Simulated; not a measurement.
## Quasiparticle gap of SiO (puckered monolayer (GeS type))

Wanted: the gap of SiO (puckered monolayer (GeS type)) with a many-body correction, and the time that it takes.

Program: an electronic-structure code. Level of theory: PBE, then G0W0 on it, plane waves, PAW. Results are calculated unless marked as measured.

### 1. The starting structure

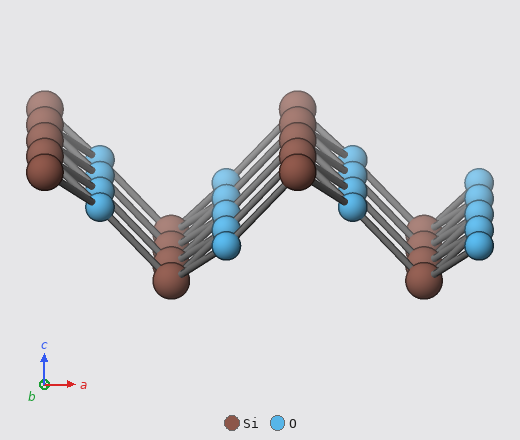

The cell as given, nearly edge on (silicon brown, oxygen blue). 2×4×1 cells are drawn. Some periodic images of atoms are drawn too.

The cell holds 4 atoms: 2 Si and 2 O. Its edges and angles: a = 4.509 Å, b = 2.686 Å, c = 27.400 Å, α = 90.0°, β = 90.0°, γ = 90.0°. Vacuum lies along c.

The structure was relaxed with PBE. The runs that relaxed it are not among those shown. The Coulomb interaction is cut off across the vacuum.

### 2. Bands along the symmetry lines

Levels along a band path and on the mesh show where this functional puts the band edges.

This step: DFT, PBE, plane waves, PAW; PAW set soft_1.

Input file input.yaml:

```yaml
crystal:
  lattice:
    - [4.5089660309, 0.0, 0.0]
    - [0.0, 2.6859207781, 0.0]
    - [0.0, 0.0, 27.4]
  atoms:
    - { symbol: Si, position: [0.1910117887, 0.0, 0.5381102152] }
    - { symbol: O, position: [0.4089882113, 0.5, 0.510104564] }
    - { symbol: Si, position: [0.6910117887, 0.5, 0.4618897848] }
    - { symbol: O, position: [-0.0910117887, 0.0, 0.489895436] }
  periodic: [true, true, false]
kpoints:
  mp_grid: { grid: [4, 8, 1] }
  band_path:
    path: [[0, 0, 0], [0.5, 0, 0], [0.5, 0.5, 0], [0, 0.5, 0], [0, 0, 0]]
    npoints: 10
hamiltonian:
  xc: pbe
  pseudopotentials: { kind: paw, paw: { folder: soft_1 } }
scf:
  occupations: { method: fermi_dirac, width: 0.02 }
  n_extra_bands: 5
output:
  eigenvalues: true
  write_density: true
  write_potential: true
  elf: true
  volumetric_format: npy
```

Run with:

```sh
> dft run input.yaml --threads 4 --pin off --max-ram 17510MiB --backend cpu --events-out ev --progress --plain --runs-dir out
```

Numbers of over 12 decimals in the logs are rounded to 6 here.

What it wrote:

```text
scf.n_extra_bands = 5 over 10 filled bands (N_el = 20.0): the run solves 15 bands
Engine: dft, aarch64-unknown-linux-gnu
Pseudopotentials: kind: paw
Pseudopotential: Si, paw, valence charge 4, recommended cutoff 420 eV (normal), soft_1/Si.paw
Pseudopotential: O, paw, valence charge 6, recommended cutoff 420 eV (normal), soft_1/O.paw
Functional definition: PBE
  parameter kappa = 0.804
  parameter beta = 0.066725
  exchange = pbe_x(kappa = kappa, mu = beta*pi^2/3)
  correlation = pbe_c(beta = beta)
Crystal: 4 atoms, lattice volume = 331.834 Å³
Basis set: ecut = 420 eV, 6533 PW (Γ)
Bands: 15, of which v1, the nominal top of the filled ones, is band 10 counted from 1 (9 counted from 0)
Symmetry: 4 space group operations
Space group: Pmn21 (ITA 31), of the structure as read, at distance tolerance 6.9e-5 Å
k-points: 15 of 32 (time reversal used)
Non-local potential: Si, projectors of the file, l = 0: 2, l = 1: 2, l = 2: 1
Non-local potential: O, projectors of the file, l = 0: 2, l = 1: 2, l = 2: 1
PAW form: soft (Blöchl's): semilocal exchange-correlation on the pseudo side does not see the compensation charge
PAW one-centre angular grid: Si, 110 points (default); XC on 64 Gauss nodes
PAW one-centre angular grid: O, 110 points (default); XC on 64 Gauss nodes
Initial density: superposition of atomic densities (neutral atoms: chi_scale 0, normalization atom)
Initial wavefunctions: pseudopotential atomic-orbital guess
Functional: x = pbe(κ = 0.804, μ = 0.219515), c = pbe(β = 0.066725)
SCF iter   1: F=—  HF=-2409.202977 eV  |F-HF|=—  |Δ(HF+E_count)|=         —  Δρ=5.36e-2  dr2=8.89e0  ethr=3.10e-3  ⟨swp⟩=13.6  Hψ=2360  notcnv=0
preconditioner: auto → Resta (q_TF=auto, 1.708 Å⁻¹)  ε∞=1.5  [insulator: Δε(μ)=1.419 eV  Ē_g=11.637 eV  σ=0.020 eV  W_gap=1.00  n_scr=32 (ndim 8)  ℏωp=8.2 eV  f_vac=0.754  D(μ)=0.00/eV (n_scr^D=0)  ε∞_Penn≈1.5  vacuum switching on, ρ_ref=9.8e-3 e/Å³]
SCF iter   2: F=—  HF=-2407.281674 eV  |F-HF|=—  |Δ(HF+E_count)|=    1.92e0  Δρ=3.07e-2  dr2=1.99e0  ethr=3.10e-3  ⟨swp⟩=5.1  Hψ=854  notcnv=0  defer=15
SCF iter   3: F=—  HF=-2406.819454 eV  |F-HF|=—  |Δ(HF+E_count)|=   4.62e-1  Δρ=8.21e-3  dr2=1.46e-1  ethr=3.10e-3  ⟨swp⟩=3.6  Hψ=678  notcnv=0  defer=15
SCF iter   4: F=—  HF=-2406.807940 eV  |F-HF|=—  |Δ(HF+E_count)|=   1.15e-2  Δρ=1.21e-3  dr2=5.78e-3  ethr=7.30e-4  ⟨swp⟩=2.8  Hψ=504  notcnv=0  defer=15
SCF iter   5: F=—  HF=-2406.807778 eV  |F-HF|=—  |Δ(HF+E_count)|=   1.63e-4  Δρ=3.28e-4  dr2=2.89e-4  ethr=2.89e-5  ⟨swp⟩=3.5  Hψ=520  notcnv=0  defer=15
SCF iter   6: F=—  HF=-2406.807831 eV  |F-HF|=—  |Δ(HF+E_count)|=   5.36e-5  Δρ=9.08e-5  dr2=2.79e-5  ethr=1.44e-6  ⟨swp⟩=3.1  Hψ=448  notcnv=0  defer=15
SCF iter   7: F=—  HF=-2406.807910 eV  |F-HF|=—  |Δ(HF+E_count)|=   7.85e-5  Δρ=1.75e-5  dr2=1.31e-6  ethr=1.39e-7  ⟨swp⟩=2.9  Hψ=394  notcnv=0  defer=15
SCF iter   8: F=-2406.807910 eV  HF=-2406.807910 eV  |F-HF|=5.86e-8  |Δ(HF+E_count)|=   5.54e-8  Δρ=4.22e-6  dr2=7.61e-8  ethr=5.00e-10  ⟨swp⟩=16.8  Hψ=1691  notcnv=0
SCF 1 converged in 8 iterations: F = -2406.807910 eV  dr2 = 7.61e-8
  greatest PAW one-centre occupation: 0.864 electrons in one spin orbital (limit 2), on the O atom at site 3 (counted from 0), in its partial waves of l = 0
NSCF: frozen V_eff on 41 k-points
WARN: The output density's exchange-correlation potential varies sharply where the density is thin. Do not read a vacuum level from v_tot or v_xc, or from such a field of the output density. On a cell that repeats whose density bears no net charge and no dipole along the vacuum's axis use v_es (v_loc + v_h of the components); under efield.dipole_correction with no amplitude use v_es + v_field, which holds any externa [...]
SCF converged after 8 iterations
Free energy (F): -2406.807910 eV
Harris-Foulkes:  -2406.807910 eV  (|F-HF|=5.86e-8)
Internal energy: -2406.807910 eV  (E = F + TS)
E sigma→0 (E₀):  -2406.807910 eV
Fermi energy:    -4.741850 eV
--- Per-component energies (eV) ---
  E_band       = -281.118625
  E_kinetic    = 420.993746
  E_local      = -18424.716826  (includes V_loc(G=0)·N_el)
  E_nonlocal   = 149.012210
  E_hartree    = 8970.138235
  E_xc         = -255.777523
  E_vxc        = -277.582630  (∫ρ·V_xc dr)
  E_paw        = -1347.519344  (= ΣΔE_a)
  E_vpaw       = -89.086576  (= ΣTr[D̂ρ^β])
  E_aug_tail   = 0.001632  (compensation charges beyond the density's cutoff)
  E_ewald      = 8081.059962
  E_smearing   = -0.000000  (= −TS)
  E_closure    = -0.000000  (closes the sum)
  Σ components = -2406.807910   (vs F -2406.807910, Δ=0.00e0)
--- Band table (eV; the first three rows and the last of 15) ---
  k-point 0: bands = [... 6 lower, -9.9436, -9.6773, -8.6991, -6.5628, -2.7494, -1.7653 (-1.7653°), -0.4218 (-0.4278°), -0.3516, ... 1 higher]
  k-point 1: bands = [... 6 lower, -10.8325, -9.4185, -8.5823, -6.4309, -2.2368, -1.5889 (-1.5889°), -0.1091 (-0.1147°), -0.0920, ... 1 higher]
  k-point 2: bands = [... 6 lower, -11.3144, -9.3002, -8.0134, -6.0839, -2.0092, -1.1405, 0.1649 (0.1647°), 0.3372, ... 1 higher]
  k-point 14: bands = [... 6 lower, -9.6708, -9.6708, -5.8450, -5.8450, -3.4313, -3.4313, -0.3208, -0.3208, ... 1 higher]
  ° read free of the cell's end (the report's vacuum.weakly_bound_levels)
```

Wall time 5.7 s (4 threads of Arm Neoverse V1, shared host); peak memory 0.5 GiB; 22 s of CPU time.

Numbers from this step:

```yaml
filled_bands: 10
gap: 1.407 eV
valence_top_at: k = (0.000, 0.450, 0.000)
conduction_bottom_at: Y
least_direct_gap: 1.427 eV
cell_height: 27.4 Å
thickness_between_outer_atoms: 2.088 Å
ionisation_potential_top_face: 5.420 eV
electron_affinity_top_face: 4.013 eV
```

Over mesh and path the gap is 1.407 eV, from k = (0.000, 0.450, 0.000) to k = (0.000, 0.500, 0.000). The least direct gap found is 1.427 eV, at k = (0.000, 0.450, 0.000). On the 4×8×1 mesh alone the same run gives 1.459 eV, so that mesh misses an edge of PBE: 1.459 − 1.407 = +0.052 eV. The program's warnings for this run: xc potential rough in thin density.

The electronic bands at the labelled points (eV, zero at the top of the highest nominally filled band):

```csv
point,band 7,band 8,band 9,band 10,band 11,band 12,band 13,band 14
Γ,-4.52,-4.26,-3.28,-1.14,2.67,3.65,5.00,5.07
X,-4.86,-4.86,-2.46,-2.46,2.75,2.75,5.67,5.67
S,-4.25,-4.25,-0.43,-0.43,1.99,1.99,5.10,5.10
Y,-4.47,-4.47,-0.05,-0.05,1.41,1.41,6.58,6.58
Γ,-4.52,-4.26,-3.28,-1.14,2.67,3.65,5.00,5.07
```

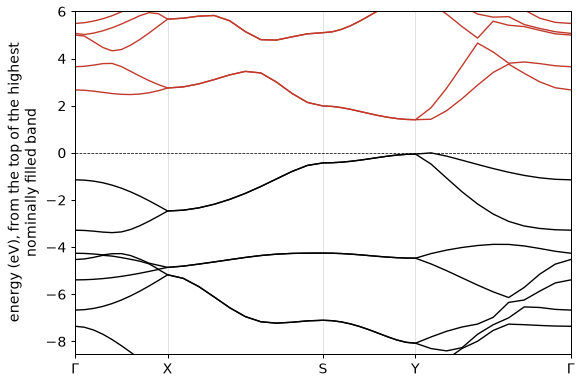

Electronic bands along the path; lines of filled and empty bands in two colours.

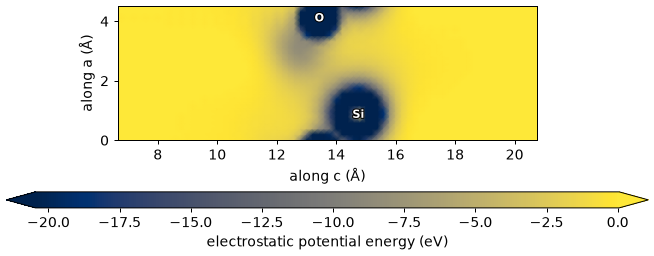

Electrostatic potential energy in the ca plane at fractional y = 0.000, with atoms of Si and O within 0.2 Å of it. With pseudopotentials it is smooth inside the atoms' cores, unlike the true potential. The far vacuum is left out of the map.

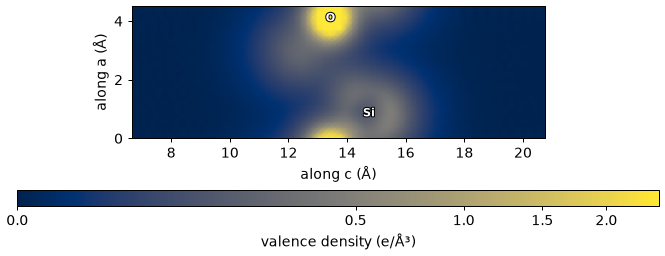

Valence density in the ca plane at fractional y = 0.000, with atoms of Si and O within 0.2 Å of it. It is the smooth field of the valence electrons, not physical close to the nuclei. The colour scale is stretched toward low values. The far vacuum is left out of the map.

### 3. G0W0 on the 4×6×1 mesh

G0W0 replaces the xc potential by a self-energy built once from the orbitals of the start. Levels are corrected in the window of bands that the input names, at points of the mesh.

This step: G0W0 on PBE, plane waves, PAW; PAW set soft_1.

input.yaml, the sections that differ from step 2:

```yaml
kpoints:
  mp_grid: { grid: [4, 6, 1] }
scf:
  occupations: { method: fixed }
  convergence: { dr2_threshold: 1.0e-10 }
gw:
  n_empty_bands: 643
  ecut_chi: 90.0
  qp_bands: [v2, c2]
  qp_kpoints: band_edges
  screening: { model: contour_deformation }
# crystal, hamiltonian: as in step 2
# output: removed
```

What it wrote:

```text
[...]
Crystal: 4 atoms, lattice volume = 331.834 Å³
Basis set: ecut = 420 eV, 6533 PW (Γ)
Bands: 14, of which v1, the nominal top of the filled ones, is band 10 counted from 1 (9 counted from 0)
Symmetry: 4 space group operations
[...]
k-points: 12 of 24 (time reversal used)
[...]
SCF iter   1: F=—  HF=-2409.184689 eV  |F-HF|=—  |Δ(HF+E_count)|=         —  Δρ=5.35e-2  dr2=8.87e0  ethr=3.10e-3  ⟨swp⟩=6.9  Hψ=1196  notcnv=0  defer=24
[...]
SCF iter  10: F=-2406.794218 eV  HF=-2406.794218 eV  |F-HF|=9.55e-12  |Δ(HF+E_count)|=  9.41e-11  Δρ=6.45e-8  dr2=1.11e-11  ethr=1.00e-12  ⟨swp⟩=13.6  Hψ=1207  notcnv=0
SCF 1 converged in 10 iterations: F = -2406.794218 eV  dr2 = 1.11e-11
[...]
NSCF: frozen V_eff on 12 k-points
G₀W₀ screening: q 1/12
[... further progress lines ...]
SCF converged after 10 iterations
Free energy (F): -2406.794218 eV
[...]
Internal energy: -2406.794218 eV  (E = F + TS)
E sigma→0 (E₀):  -2406.794218 eV
Fermi energy:    -5.466654 eV
[...]
--- Band table (eV; the first three rows and the last of 12) ---
  k-point 0: bands = [... 6 lower, -9.9419, -9.6757, -8.6973, -6.5603, -2.7457, -1.7632 (-1.7632°), -0.4211, -0.3485]
  k-point 1: bands = [... 6 lower, -11.3319, -9.3386, -8.4663, -6.3316, -1.9058, -1.5663, -0.0459, 0.1281]
  k-point 2: bands = [... 6 lower, -10.8243, -9.4006, -7.2498, -5.7887, -2.9276, -1.3907, -0.2414, 0.7062]
  k-point 11: bands = [... 6 lower, -9.6697, -9.6697, -5.8414, -5.8414, -3.4291, -3.4291, -0.3175, -0.3175]
  ° read free of the cell's end (the report's vacuum.weakly_bound_levels)
--- G₀W₀: contour deformation, 7 samples at zero and on the imaginary axis and 1 off it, 24 q-points, 643 empty bands' worth ---
  eigenvalues of the whole cell's RPA ε∞ on this k-mesh (on a slab, of 1 + 4πα/V) = 1.1485, 1.9008, 4.5265; static W/v taken at q = 0 is 0.541407
  bands read: the sum over 653 bands ends inside a degenerate multiplet in 6 slots, whose members it reads at an even weight; the widest, k=3: bands 653 to 654 (counted from 1) at 1/2 each
  gw.qp_kpoints: band_edges: 7 of 12 stored k-points solved, in 1 pass; an edge of the gap read off the rows below is read off those points alone
    valence top: of the k-points left out ik 6 came nearest to being solved in a further pass, in band 10 (counted from 1, as in the quasiparticle table): it holds the edge there only if its correction is more favourable than any solved in that band by at least 0.464 eV; those differ by 0.138 eV
    conduction bottom: of the k-points left out ik 6 came nearest to being solved in a further pass, in band 11 (counted from 1, as in the quasiparticle table): it holds the edge there only if its correction is more favourable than any solved in that band by at least 1.137 eV; those differ by 0.144 eV
  `?` marks the rows in doubt; gw_qp.tsv's column doubts and the gw_qp event give each row's grounds
    ik  band        ε_KS         Σx   Σc(E_QP)       V_xc       Z   E_QP_lin       E_QP  E_QP is
     0     9     -8.6973   -23.9654     4.6490   -18.7394  0.6186    -9.2950    -9.2744  root
     0    10     -6.5603   -17.8627     2.7281   -14.5290  0.6487    -7.1985    -7.1659  root
     0    11     -2.7457    -6.5108    -4.2029   -11.2926  0.6783    -2.1361    -2.1668  root
     0    12     -1.7632    -5.8614    -3.2939    -9.6601  0.7122    -1.2374    -1.2585  root
     2     9     -7.2498   -16.4289     2.3506   -13.5767  0.5965    -7.7909    -7.7514  root ?
     2    10     -5.7887   -16.7984     1.8487   -14.3941  0.6587    -6.3690    -6.3444  root
     2    11     -2.9276    -7.9086    -3.9138   -12.3543  0.6651    -2.3713    -2.3956  root
     2    12     -1.3907    -8.7560    -4.3369   -13.5615  0.6019    -0.8953    -0.9221  root
     3     9     -5.4667   -15.3803     1.1487   -13.6577  0.6625    -6.0664    -6.0405  root
     3    10     -5.4667   -15.3803     1.1487   -13.6577  0.6625    -6.0664    -6.0405  root
     3    11     -4.0114    -9.0408    -3.0985   -12.6590  0.6810    -3.4721    -3.4917  root
     3    12     -4.0114    -9.0408    -3.0985   -12.6590  0.6810    -3.4721    -3.4917  root
     4     9     -8.7700   -19.8272     3.9673   -15.4472  0.5302    -9.1932    -9.1827  root ?
     4    10     -6.9150   -17.8186     2.7843   -14.4447  0.6344    -7.5406    -7.5046  root
     4    11     -2.9335    -6.2045    -3.7419   -10.4783  0.6921    -2.3791    -2.4016  root
     4    12     -1.7572    -5.7941    -3.7346    -9.9800  0.6570    -1.2747    -1.3058  root
     7     9     -5.6685   -15.3438     1.0171   -13.8205  0.6592    -6.1956    -6.1747  root
     7    10     -5.6685   -15.3438     1.0171   -13.8205  0.6592    -6.1956    -6.1747  root
     7    11     -3.7507    -9.2808    -2.9674   -12.7070  0.6749    -3.2758    -3.2919  root
     7    12     -3.7507    -9.2808    -2.9674   -12.7070  0.6749    -3.2758    -3.2919  root
     8     9     -7.8821   -17.6165     3.1170   -14.0139  0.5708    -8.4101    -8.3677  root ?
     8    10     -7.8821   -17.6165     3.1170   -14.0139  0.5708    -8.4101    -8.3677  root ?
     8    11     -2.6640    -6.4571    -3.4750   -10.4419  0.6891    -2.1323    -2.1543  root
     8    12     -2.6640    -6.4571    -3.4750   -10.4419  0.6891    -2.1323    -2.1543  root
    11     9     -5.8414   -15.5767     1.0341   -14.0747  0.6550    -6.3281    -6.3093  root
    11    10     -5.8414   -15.5767     1.0341   -14.0747  0.6550    -6.3281    -6.3093  root
    11    11     -3.4291    -9.5914    -2.9713   -12.9981  0.6628    -2.9768    -2.9937  root
    11    12     -3.4291    -9.5914    -2.9713   -12.9981  0.6628    -2.9768    -2.9937  root
```

Elapsed: 11 min, on 4 threads; peak memory 6.4 GiB; 43 min of CPU time.

Numbers from this step:

```yaml
bands_summed: 653
plane_waves_in_the_screening_matrix: 617
q_points_in_the_mesh: 24
g0w0_gap_over_the_corrected_points: 2.549 eV
k_of_the_valence_top: 0, -0.5, 0
k_of_the_conduction_bottom: 0, -0.5, 0
starting_gap_on_the_mesh: 1.455 eV
z_at_the_valence_top: 0.6625
z_at_the_conduction_bottom: 0.6810
least_direct_g0w0_gap_over_the_corrected_points: 2.549 eV
```

Over 7 of 12 irreducible mesh points the G0W0 gap is 2.549 eV, direct, at k = (0.000, -0.500, 0.000). The PBE gap of this run on the mesh is 1.455 eV. The two states that bound the G0W0 gap lie that far apart at the start, so the correction of the gap is 2.549 − 1.455 = +1.094 eV. The start of this run differs from the step before in mesh (4×8×1 and 4×6×1). The program marks 4 of the 28 corrected levels as in doubt (Z under floor), neither edge state among them.

(Part 1 of 2 ends here.)

[Paths, hosts, dates, memory and timing lines, banners, echoed tables and standing remarks are left out of the program output.]

[Logs are printed without paths, hosts, clocks, repeated set-up lines and the standing remarks that a program may print on its own settings, such as how far it seeks lower states.]

[Runs of the session that timed out or met a known fault of the program may be left out.]

[Cells called generated may have been cut or substituted from an entry of the Crystallography Open Database or the Materials Project.]

[Hosts, paths, dates, database ids (printed as entryN), source tags and the programs' standing remarks are cut or masked in the printed files.]
